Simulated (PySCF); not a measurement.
## Geometry relaxation of C₂H₄O₂

The run: geometry relaxation of C₂H₄O₂. Method and program: PBE/6-31G*, RKS (PySCF 2.14.0).

The geometry comes from this level: PBE0-D4/def2-TZVP symmetrised. Figures and captions count atoms from 1; the log counts them from 0 in places.

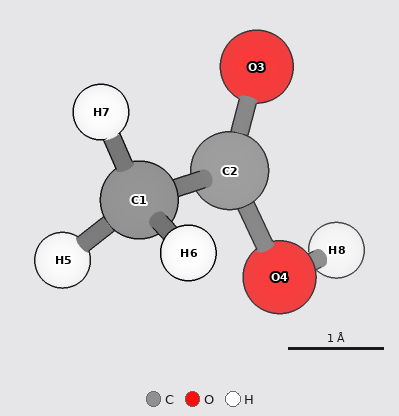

Fig. 1: The input geometry (ball-and-stick view, seen at a tilt; atoms are numbered from 1 in the order of the input). Bond lengths as drawn: C–C 1.50 Å, C–H 1.09 Å, C–O 1.20 to 1.35 Å and H–O 0.97 Å.

### Input file (run.py)
```python
import numpy
from pyscf import gto, dft, symm
from pyscf.hessian import thermo
from pyscf.geomopt.geometric_solver import kernel as optimise

mol = gto.M(
    atom='mol.xyz',
    verbose=3,
    max_memory=1860,
    basis='6-31g*',
)

calc0 = dft.RKS(mol)
calc0.xc = 'pbe'
calc0.grids.level = 4
calc0.conv_tol = 1e-10
converged, mol_eq = optimise(calc0, maxsteps=80)
print('converged:', converged)
print(mol_eq.tostring())

calc0.reset(mol_eq)
mol = mol_eq
calc0.kernel()
e_tot = calc0.e_tot
print('Final energy', e_tot)
hess = calc0.Hessian().kernel()
modes = thermo.harmonic_analysis(mol, hess)
print('frequencies (1/cm)', numpy.round(modes['freq_wavenumber'], 1))
symm.geom.TOLERANCE = 1e-3  # for the symmetry number
th = thermo.thermo(calc0, modes['freq_au'], 298.15, 101325)
thermo.dump_thermo(mol, th)
```

### File mol.xyz
```
8
C2H4O2
C     -0.205458     1.382037    -0.387457
C      0.101542    -0.022463     0.023743
O      1.182342    -0.448963     0.323743
O     -1.003358    -0.791963     0.023143
H     -0.644633     1.386485    -1.386782
H     -0.942559     1.812999     0.292699
H      0.706042     1.973337    -0.375657
H     -0.721658    -1.675963     0.297543
```

Run on 1 thread of Intel Xeon @ 2.50GHz (Skylake/Cascade Lake), 189 GiB of memory available, shared host.

Run as:
```bash
OMP_NUM_THREADS=1 python run.py
```

### What the program printed
```
#|     Arguments passed to driver run_optimizer():      |#
customengine              <pyscf.geomopt.geometric_solver.PySCFEngine object>
maxiter                   80
----------------------------------------------------------
Custom engine selected.
Bonds will be generated from interatomic distances less than 1.20 times sum of covalent radii
24 internal coordinates being used (instead of 24 Cartesians)
Internal coordinate system (atoms numbered from 1):
Distance 1-2
Distance 1-5
Distance 1-6
Distance 1-7
Distance 2-3
Distance 2-4
Distance 4-8
Angle 2-1-5
Angle 2-1-6
Angle 2-1-7
Angle 5-1-6
Angle 5-1-7
Angle 6-1-7
Angle 1-2-4
Angle 3-2-4
Angle 2-4-8
Out-of-Plane 2-1-3-4
Dihedral 5-1-2-3
Dihedral 5-1-2-4
Dihedral 6-1-2-3
Dihedral 6-1-2-4
Dihedral 7-1-2-3
Dihedral 7-1-2-4
Dihedral 1-2-4-8
Dihedral 3-2-4-8
Translation-X 1-8
Translation-Y 1-8
Translation-Z 1-8
Rotation-A 1-8
Rotation-B 1-8
Rotation-C 1-8
<class 'geometric.internal.Distance'> : 7
<class 'geometric.internal.Angle'> : 9
<class 'geometric.internal.OutOfPlane'> : 1
<class 'geometric.internal.Dihedral'> : 8
<class 'geometric.internal.TranslationX'> : 1
<class 'geometric.internal.TranslationY'> : 1
<class 'geometric.internal.TranslationZ'> : 1
<class 'geometric.internal.RotationA'> : 1
<class 'geometric.internal.RotationB'> : 1
<class 'geometric.internal.RotationC'> : 1
> ===== Optimization Info: ====
> Job type: Energy minimization
> Maximum number of optimization cycles: 80
> Initial / maximum trust radius (Angstrom): 0.100 / 0.300
> Convergence Criteria:
> Will converge when all 5 criteria are reached:
>  |Delta-E| < 1.00e-06
>  RMS-Grad  < 3.00e-04
>  Max-Grad  < 4.50e-04
>  RMS-Disp  < 1.20e-03
>  Max-Disp  < 1.80e-03
> === End Optimization Info ===

Geometry optimization cycle 1
Cartesian coordinates (Angstrom)
 Atom        New coordinates             dX        dY        dZ
   C  -0.205458   1.382037  -0.387457    0.000000  0.000000  0.000000
   C   0.101542  -0.022463   0.023743    0.000000  0.000000  0.000000
   O   1.182342  -0.448963   0.323743    0.000000  0.000000  0.000000
   O  -1.003358  -0.791963   0.023143    0.000000  0.000000  0.000000
   H  -0.644633   1.386485  -1.386782    0.000000  0.000000  0.000000
   H  -0.942559   1.812999   0.292699    0.000000  0.000000  0.000000
   H   0.706042   1.973337  -0.375657    0.000000  0.000000  0.000000
   H  -0.721658  -1.675963   0.297543    0.000000  0.000000  0.000000

WARN: Mole.unit (angstrom) is changed to Bohr

converged SCF energy = -228.816338419583
--------------- RKS_Scanner gradients ---------------
         x                y                z
0 C     0.0020467211    -0.0010270194     0.0005640569
1 C     0.0137454492    -0.0106790533     0.0051646582
2 O    -0.0355983150     0.0128556400    -0.0095832283
3 O     0.0239768081    -0.0056872731     0.0056969625
4 H     0.0030900967    -0.0012124471     0.0068114416
5 H     0.0050161451    -0.0039493712    -0.0040323375
6 H    -0.0060162755    -0.0042140535     0.0000246015
7 H    -0.0062678071     0.0139189497    -0.0046469481
----------------------------------------------
cycle 1: E = -228.81633842  dE = -228.816  norm(grad) = 0.0540579
Step    0 : Gradient = 1.911e-02/3.904e-02 (rms/max) Energy = -228.8163384196
Hessian Eigenvalues: 2.30000e-02 2.30000e-02 2.68257e-02 ... 5.38857e-01 5.57831e-01 1.04817e+00

Geometry optimization cycle 2
Cartesian coordinates (Angstrom)
 Atom        New coordinates             dX        dY        dZ
   C  -0.208012   1.388789  -0.389583   -0.002554  0.006752 -0.002126
   C   0.107828  -0.031930   0.027194    0.006286 -0.009467  0.003451
   O   1.206708  -0.464643   0.332033    0.024366 -0.015680  0.008290
   O  -1.019058  -0.801685   0.022763   -0.015700 -0.009722 -0.000380
   H  -0.651496   1.401871  -1.399432   -0.006863  0.015386 -0.012650
   H  -0.951937   1.831779   0.293800   -0.009378  0.018780  0.001101
   H   0.711935   1.987343  -0.378228    0.005893  0.014006 -0.002571
   H  -0.723100  -1.696473   0.302495   -0.001442 -0.020510  0.004952
converged SCF energy = -228.818194166396
--------------- RKS_Scanner gradients ---------------
         x                y                z
0 C     0.0001049109     0.0003979594    -0.0000986206
1 C    -0.0004807653    -0.0033720495     0.0007665015
2 O    -0.0006573267     0.0010984763    -0.0003936395
3 O     0.0028783900    -0.0003470080     0.0006017651
4 H    -0.0001898896     0.0002677649     0.0000155827
5 H    -0.0001512852     0.0002217345    -0.0001918492
6 H    -0.0001597875    -0.0000062508    -0.0000183719
7 H    -0.0013498287     0.0017455517    -0.0006822708
----------------------------------------------
cycle 2: E = -228.818194166  dE = -0.00185575  norm(grad) = 0.0053392
Step    1 : Displace = 1.942e-02/3.004e-02 (rms/max) Trust = 1.000e-01 (=) Grad = 1.888e-03/3.491e-03 (rms/max) E (change) = -228.8181941664 (-1.856e-03) Quality = 1.019
Hessian Eigenvalues: 2.30000e-02 2.30000e-02 2.68257e-02 ... 5.12345e-01 5.50680e-01 1.04333e+00

Geometry optimization cycle 3
Cartesian coordinates (Angstrom)
 Atom        New coordinates             dX        dY        dZ
   C  -0.208342   1.389927  -0.389915   -0.000330  0.001138 -0.000332
   C   0.106600  -0.029624   0.026401   -0.001228  0.002306 -0.000793
   O   1.202925  -0.470023   0.332711   -0.003783 -0.005380  0.000678
   O  -1.021596  -0.801464   0.022210   -0.002538  0.000221 -0.000554
   H  -0.651003   1.401259  -1.400194    0.000493 -0.000612 -0.000762
   H  -0.951786   1.831629   0.294877    0.000152 -0.000150  0.001077
   H   0.712366   1.987963  -0.378354    0.000431  0.000620 -0.000126
   H  -0.715799  -1.695165   0.303387    0.007301  0.001308  0.000893
converged SCF energy = -228.818222728065
--------------- RKS_Scanner gradients ---------------
         x                y                z
0 C    -0.0004434566     0.0001938835    -0.0001346418
1 C    -0.0001339334    -0.0004931267     0.0001059869
2 O    -0.0001265796    -0.0004102690     0.0000806954
3 O     0.0011212085     0.0004172900     0.0000929476
4 H    -0.0001116083     0.0000881447    -0.0001085452
5 H    -0.0001328156     0.0001197558     0.0000147278
6 H     0.0000829784    -0.0000009092     0.0000171562
7 H    -0.0002617739     0.0000911646    -0.0000691093
----------------------------------------------
cycle 3: E = -228.818222728  dE = -2.85617e-05  norm(grad) = 0.00151936
Step    2 : Displace = 3.844e-03/7.351e-03 (rms/max) Trust = 1.414e-01 (+) Grad = 5.372e-04/1.200e-03 (rms/max) E (change) = -228.8182227281 (-2.856e-05) Quality = 1.093
Hessian Eigenvalues: 2.30000e-02 2.30000e-02 2.68259e-02 ... 4.70864e-01 5.72066e-01 1.05061e+00

Geometry optimization cycle 4
Cartesian coordinates (Angstrom)
 Atom        New coordinates             dX        dY        dZ
   C  -0.207693   1.390020  -0.389819    0.000648  0.000093  0.000096
   C   0.102364  -0.029370   0.025549   -0.004236  0.000254 -0.000852
   O   1.201175  -0.464832   0.331048   -0.001750  0.005191 -0.001663
   O  -1.025417  -0.805003   0.022372   -0.003821 -0.003539  0.000162
   H  -0.649131   1.401673  -1.400395    0.001872  0.000414 -0.000201
   H  -0.950067   1.832217   0.295459    0.001719  0.000588  0.000582
   H   0.714474   1.985815  -0.377455    0.002108 -0.002148  0.000899
   H  -0.711618  -1.696750   0.304463    0.004181 -0.001585  0.001076
converged SCF energy = -228.818221812262
--------------- RKS_Scanner gradients ---------------
         x                y                z
0 C     0.0004538066     0.0001567817     0.0000427977
1 C    -0.0007767139    -0.0003667918    -0.0000433469
2 O     0.0005708695     0.0005397826    -0.0000360604
3 O    -0.0008736365     0.0002677010    -0.0002227087
4 H     0.0000989519    -0.0001656745     0.0000005154
5 H     0.0000793942    -0.0001394741     0.0001074249
6 H     0.0000984541     0.0001644734    -0.0000255354
7 H     0.0003425197    -0.0004510192     0.0001759504
----------------------------------------------
cycle 4: E = -228.818221812  dE = 9.15803e-07  norm(grad) = 0.00171428
Step    3 : Displace = 3.829e-03/5.783e-03 (rms/max) Trust = 2.000e-01 (+) Grad = 6.061e-04/9.405e-04 (rms/max) E (change) = -228.8182218123 (+9.158e-07) Quality = -0.106
Hessian Eigenvalues: 2.30000e-02 2.30000e-02 2.68258e-02 ... 5.45627e-01 6.80606e-01 1.04906e+00

Geometry optimization cycle 5
Cartesian coordinates (Angstrom)
 Atom        New coordinates             dX        dY        dZ
   C  -0.208039   1.389781  -0.389826   -0.000345 -0.000238 -0.000008
   C   0.104720  -0.029252   0.025921    0.002357  0.000118  0.000372
   O   1.201916  -0.467841   0.331935    0.000741 -0.003009  0.000887
   O  -1.023468  -0.803294   0.022273    0.001949  0.001709 -0.000099
   H  -0.650079   1.401449  -1.400157   -0.000948 -0.000224  0.000238
   H  -0.950897   1.831822   0.295057   -0.000830 -0.000395 -0.000402
   H   0.713250   1.986608  -0.377864   -0.001225  0.000793 -0.000409
   H  -0.713119  -1.695670   0.303912   -0.001501  0.001080 -0.000552
converged SCF energy = -228.818227265029
--------------- RKS_Scanner gradients ---------------
         x                y                z
0 C    -0.0000208439     0.0000671526    -0.0000203945
1 C    -0.0001406063    -0.0000644638    -0.0000098302
2 O     0.0000734127    -0.0000267469     0.0000205054
3 O     0.0000361334     0.0001188558    -0.0000226960
4 H     0.0000085318    -0.0000129790     0.0000003814
5 H     0.0000067939    -0.0000103025     0.0000083426
6 H    -0.0000000687    -0.0000097397     0.0000025789
7 H     0.0000304504    -0.0000559544     0.0000202567
----------------------------------------------
cycle 5: E = -228.818227265  dE = -5.45277e-06  norm(grad) = 0.000238513
Step    4 : Displace = 1.969e-03/3.214e-03 (rms/max) Trust = 1.914e-03 (-) Grad = 8.433e-05/1.550e-04 (rms/max) E (change) = -228.8182272650 (-5.453e-06) Quality = 1.008
Hessian Eigenvalues: 2.30000e-02 2.30000e-02 2.68259e-02 ... 5.30867e-01 7.00455e-01 1.04643e+00

Geometry optimization cycle 6
Cartesian coordinates (Angstrom)
 Atom        New coordinates             dX        dY        dZ
   C  -0.207983   1.389677  -0.389796    0.000056 -0.000105  0.000030
   C   0.104873  -0.029279   0.025938    0.000153 -0.000027  0.000017
   O   1.202048  -0.467821   0.331928    0.000131  0.000020 -0.000006
   O  -1.023336  -0.803454   0.022299    0.000132 -0.000160  0.000026
   H  -0.650082   1.401405  -1.400107   -0.000003 -0.000044  0.000050
   H  -0.950882   1.831744   0.295035    0.000015 -0.000078 -0.000023
   H   0.713237   1.986624  -0.377875   -0.000013  0.000016 -0.000011
   H  -0.713057  -1.695793   0.303902    0.000062 -0.000123 -0.000010
converged SCF energy = -228.818227293427
--------------- RKS_Scanner gradients ---------------
         x                y                z
0 C    -0.0000071930     0.0000241001    -0.0000075736
1 C    -0.0000583865    -0.0000122997    -0.0000059740
2 O     0.0000226363    -0.0000140716     0.0000074259
3 O     0.0000278499     0.0000324639    -0.0000028889
4 H     0.0000032574    -0.0000027936     0.0000006629
5 H     0.0000029752    -0.0000025288     0.0000016155
6 H     0.0000001980    -0.0000028516     0.0000007275
7 H     0.0000024595    -0.0000161996     0.0000051499
----------------------------------------------
cycle 6: E = -228.818227293  dE = -2.83983e-08  norm(grad) = 8.50277e-05
```

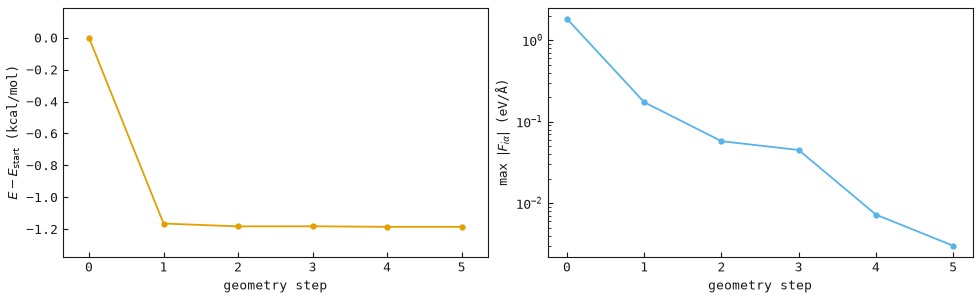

Fig. 2: Progress of the relaxation, step by step (steps are counted from 0).

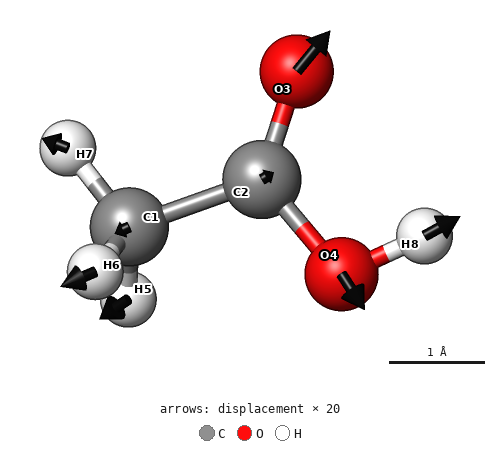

Fig. 3: The starting structure with the displacements as black arrows, magnified 20 times (ball-and-stick view, seen at a tilt). The two geometries are laid on each other by the best rigid fit. The energy falls by 1.19 kcal/mol in 5 geometry steps. The largest force component goes from 1.8 to 0.003 eV/Å. O3 moves most after the best rigid fit: 0.028 Å. Largest moves by element: O 0.028 Å, H 0.022 Å, C 0.009 Å. Among the contacts that change: C2–O4 1.346 → 1.368 Å, C2–O3 1.200 → 1.221 Å, O4–H8 0.968 → 0.986 Å, C1–C2 1.495 → 1.511 Å. (Atoms are counted from 1 in the order of the input.)

```
Step    5 : Displace = 6.257e-05/1.044e-04 (rms/max) Trust = 2.707e-03 (+) Grad = 3.006e-05/5.997e-05 (rms/max) E (change) = -228.8182272934 (-2.840e-08) Quality = 1.212
Hessian Eigenvalues: 2.30000e-02 2.30000e-02 2.68259e-02 ... 5.30867e-01 7.00455e-01 1.04643e+00
Converged! =D

converged: True
C          -0.20798292        1.38967664       -0.38979637
C           0.10487304       -0.02927910        0.02593807
O           1.20204755       -0.46782139        0.33192831
O          -1.02333567       -0.80345402        0.02229934
H          -0.65008228        1.40140495       -1.40010687
H          -0.95088176        1.83174414        0.29503460
H           0.71323697        1.98662429       -0.37787519
H          -0.71305668       -1.69579340        0.30390200
converged SCF energy = -228.818227293415
Final energy -228.81822729341522
frequencies (1/cm) [  55.7  407.4  531.6  561.6  684.4  847.7  969.1 1038.2 1182.6 1320.7
 1382.1 1453.  1457.1 1804.5 3008.  3075.1 3128.5 3555.7]
temperature 298.1500 [K]
pressure 101325.00 [Pa]
Rotational constants [GHz] 11.09997 9.33838 5.23850
Symmetry number 1
Zero-point energy (ZPE) 0.06029 [Eh]   158284.134 [J/mol]
                           tot       elec      trans        rot        vib
Entropy [J/mol/K]       290.969      0.000    159.820     99.984     31.165
Cv [J/mol/K]             60.825      0.000     12.472     12.472     35.882
Cp [J/mol/K]             69.140      0.000     20.786     12.472     35.882
Internal energy [J/mol]                      3718.434   3718.434 163054.477
Internal energy [Eh]   -228.75329  -228.81823
Enthalpy [J/mol]                             6197.391   3718.434 163054.477
Enthalpy [Eh]          -228.75235
Gibbs free energy [J/mol]                  -41452.949 -26091.689 153762.539
Gibbs free energy [Eh] -228.78539
```

### Trajectory as extended XYZ (Å, eV, eV/Å), 6 frames, from step=0 to step=5
```
8
Properties=species:S:1:pos:R:3:forces:R:3 step=0 energy=-6226.40976
C    -0.2055    1.3820   -0.3875   -0.1052   0.0528  -0.0290
C     0.1015   -0.0225    0.0237   -0.7068   0.5491  -0.2656
O     1.1823   -0.4490    0.3237    1.8305  -0.6611   0.4928
O    -1.0034   -0.7920    0.0231   -1.2329   0.2925  -0.2929
H    -0.6446    1.3865   -1.3868   -0.1589   0.0623  -0.3503
H    -0.9426    1.8130    0.2927   -0.2579   0.2031   0.2074
H     0.7060    1.9733   -0.3757    0.3094   0.2167  -0.0013
H    -0.7217   -1.6760    0.2975    0.3223  -0.7157   0.2390
8
Properties=species:S:1:pos:R:3:forces:R:3 step=1 energy=-6226.46026
C    -0.2080    1.3888   -0.3896   -0.0054  -0.0205   0.0051
C     0.1078   -0.0319    0.0272    0.0247   0.1734  -0.0394
O     1.2067   -0.4646    0.3320    0.0338  -0.0565   0.0202
O    -1.0191   -0.8017    0.0228   -0.1480   0.0178  -0.0309
H    -0.6515    1.4019   -1.3994    0.0098  -0.0138  -0.0008
H    -0.9519    1.8318    0.2938    0.0078  -0.0114   0.0099
H     0.7119    1.9873   -0.3782    0.0082   0.0003   0.0009
H    -0.7231   -1.6965    0.3025    0.0694  -0.0898   0.0351
8
Properties=species:S:1:pos:R:3:forces:R:3 step=2 energy=-6226.46104
C    -0.2083    1.3899   -0.3899    0.0228  -0.0100   0.0069
C     0.1066   -0.0296    0.0264    0.0069   0.0254  -0.0054
O     1.2029   -0.4700    0.3327    0.0065   0.0211  -0.0042
O    -1.0216   -0.8015    0.0222   -0.0577  -0.0215  -0.0048
H    -0.6510    1.4013   -1.4002    0.0057  -0.0045   0.0056
H    -0.9518    1.8316    0.2949    0.0068  -0.0062  -0.0008
H     0.7124    1.9880   -0.3784   -0.0043   0.0000  -0.0009
H    -0.7158   -1.6952    0.3034    0.0135  -0.0047   0.0036
8
Properties=species:S:1:pos:R:3:forces:R:3 step=3 energy=-6226.46101
C    -0.2077    1.3900   -0.3898   -0.0233  -0.0081  -0.0022
C     0.1024   -0.0294    0.0255    0.0399   0.0189   0.0022
O     1.2012   -0.4648    0.3310   -0.0294  -0.0278   0.0019
O    -1.0254   -0.8050    0.0224    0.0449  -0.0138   0.0115
H    -0.6491    1.4017   -1.4004   -0.0051   0.0085   0.0000
H    -0.9501    1.8322    0.2955   -0.0041   0.0072  -0.0055
H     0.7145    1.9858   -0.3775   -0.0051  -0.0085   0.0013
H    -0.7116   -1.6967    0.3045   -0.0176   0.0232  -0.0090
8
Properties=species:S:1:pos:R:3:forces:R:3 step=4 energy=-6226.46116
C    -0.2080    1.3898   -0.3898    0.0011  -0.0035   0.0010
C     0.1047   -0.0293    0.0259    0.0072   0.0033   0.0005
O     1.2019   -0.4678    0.3319   -0.0038   0.0014  -0.0011
O    -1.0235   -0.8033    0.0223   -0.0019  -0.0061   0.0012
H    -0.6501    1.4014   -1.4002   -0.0004   0.0007   0.0000
H    -0.9509    1.8318    0.2951   -0.0003   0.0005  -0.0004
H     0.7133    1.9866   -0.3779    0.0000   0.0005  -0.0001
H    -0.7131   -1.6957    0.3039   -0.0016   0.0029  -0.0010
8
Properties=species:S:1:pos:R:3:forces:R:3 step=5 energy=-6226.46116
C    -0.2080    1.3897   -0.3898    0.0004  -0.0012   0.0004
C     0.1049   -0.0293    0.0259    0.0030   0.0006   0.0003
O     1.2020   -0.4678    0.3319   -0.0012   0.0007  -0.0004
O    -1.0233   -0.8035    0.0223   -0.0014  -0.0017   0.0001
H    -0.6501    1.4014   -1.4001   -0.0002   0.0001   0.0000
H    -0.9509    1.8317    0.2950   -0.0002   0.0001  -0.0001
H     0.7132    1.9866   -0.3779    0.0000   0.0001   0.0000
H    -0.7131   -1.6958    0.3039   -0.0001   0.0008  -0.0003
```

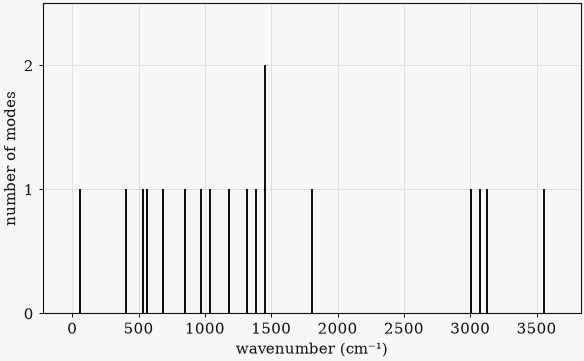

Fig. 4: Harmonic vibrational wavenumbers from the force constants; neighbouring modes closer than 16 cm⁻¹ are counted in one stick. 18 modes from 56 to 3556 cm⁻¹, none imaginary.

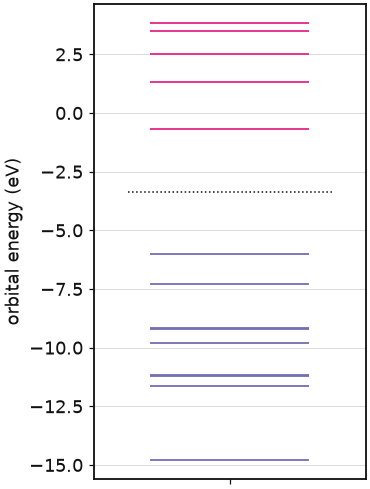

Fig. 5: Orbital energies near the frontier; the dotted line parts filled from empty levels, and levels within 0.02 eV of each other stand side by side. Highest filled −6.02 eV, lowest empty −0.69 eV, 5.33 eV apart.

### Results in brief

```json
{"quantity": "outcome", "value": "converged"}
{"quantity": "total energy", "value": "−228.818227 hartree"}
{"quantity": "basis functions", "value": "64"}
{"quantity": "HOMO", "value": "−6.02 eV"}
{"quantity": "LUMO", "value": "−0.69 eV"}
{"quantity": "zero-point energy", "value": "0.060287 hartree"}
{"quantity": "dipole moment", "value": "1.53 D"}
{"quantity": "wavenumbers, lowest and highest", "value": "56 and 3556 cm⁻¹"}
{"quantity": "wall time", "value": "6 min"}
{"quantity": "peak memory", "value": "0.93 GiB"}
```
